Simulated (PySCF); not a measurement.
```xyz
14

N     3.2846   -0.4408    0.5586
C     2.4843    0.2297    0.0948
C     1.4367    1.0557   -0.4830
O     0.1534    0.7177   -0.0182
C    -0.2868   -0.5671   -0.4258
C    -1.6816   -0.7781    0.1629
O    -2.6182    0.1174   -0.3710
H     1.6056    2.0970   -0.1883
H     1.4979    0.9748   -1.5822
H     0.3962   -1.3463   -0.0624
H    -0.3318   -0.6151   -1.5241
H    -1.6210   -0.6751    1.2551
H    -2.0347   -1.7810   -0.0841
H    -2.2852    1.0108   -0.2229
```

Geometry: GFN2-xTB.

Theory: PBE0/pcSseg-1, SCF density, gas phase, non-relativistic in PySCF 2.14.0.

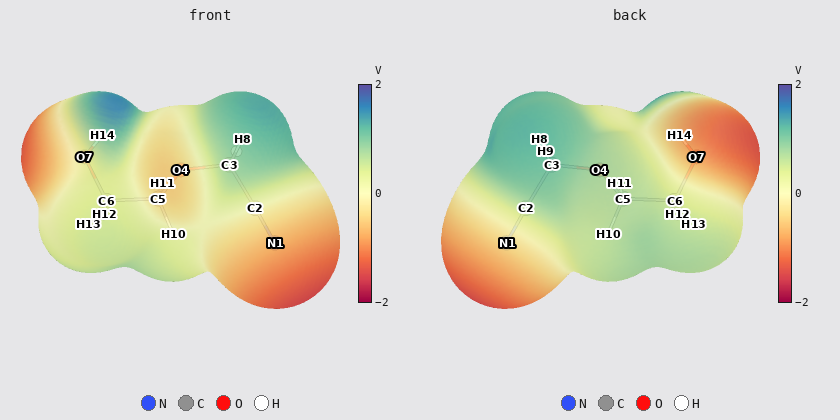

C$_{4}$H$_{7}$NO$_{2}$ (SMILES N#CCOCCO). The molecular electrostatic potential painted on the density surface at 0.001 e/bohr³, seen from the front and from behind; the colour scale runs from red (negative) to blue (positive).

### Describe the electrostatic potential map.

The most negative region (about −1.5 V) lies over N1, the most positive (about +1.5 V) over H14. N1 is a likely acceptor of a hydrogen bond.

### How polar is the molecule by this calculation?

Its dipole moment is 2.11 D.

The PBE0/pcSseg-1 NMR shielding run behind this (14 atoms in its input) needed 36 s of wall time on one thread of Arm Neoverse N1, with a peak memory of 0.72 GiB. The host was shared with other jobs, which can slow a run.
